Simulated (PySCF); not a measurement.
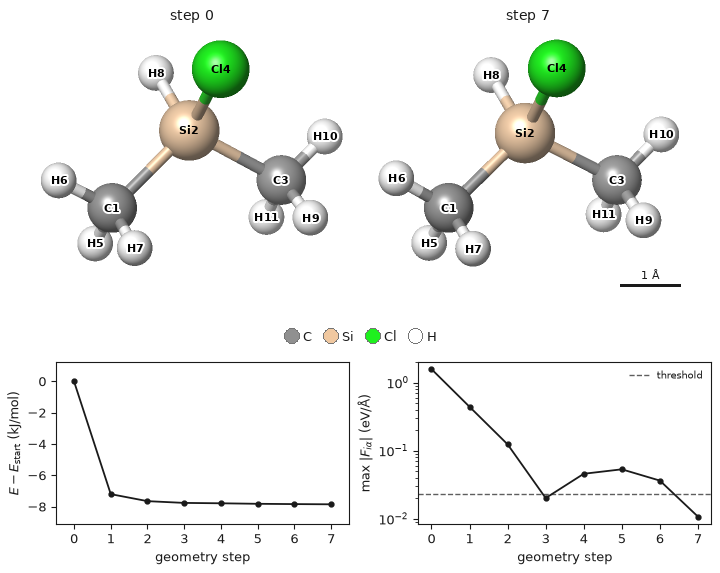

First and last geometry of a relaxation of C$_{2}$H$_{7}$ClSi, with the history of the run. The picture is a ball-and-stick view, seen at a tilt.

The start comes from GFN2-xTB.

Theory: PySCF, PBE0-D3(BJ)/def2-SVP geometry optimisation, gas phase. 

> Read the history and describe the run.

It converged. After 7 geometry steps the energy has fallen by 7.85 kJ/mol. The largest force component goes from 1.6 to 0.011 eV/Å. The forces were under the threshold at step 3 (counted from 0), but the run went on from there. The largest move after the best rigid fit is that of H10, 0.087 Å. Largest moves by element: H 0.087 Å, Si 0.053 Å, Cl 0.012 Å, C 0.011 Å. Among the contacts that change: Si2–Cl4 2.032 → 2.085 Å, C1–Si2 1.900 → 1.867 Å, Si2–H8 1.466 → 1.493 Å, C1–H5 1.086 → 1.102 Å. Bond angles that change, for instance: C1–Si2–C3 110.4° → 112.6°.

Cost: the PBE0-D3(BJ)/def2-SVP geometry optimisation behind this (11 atoms in its input) took 16 s on one thread (processor not recorded).
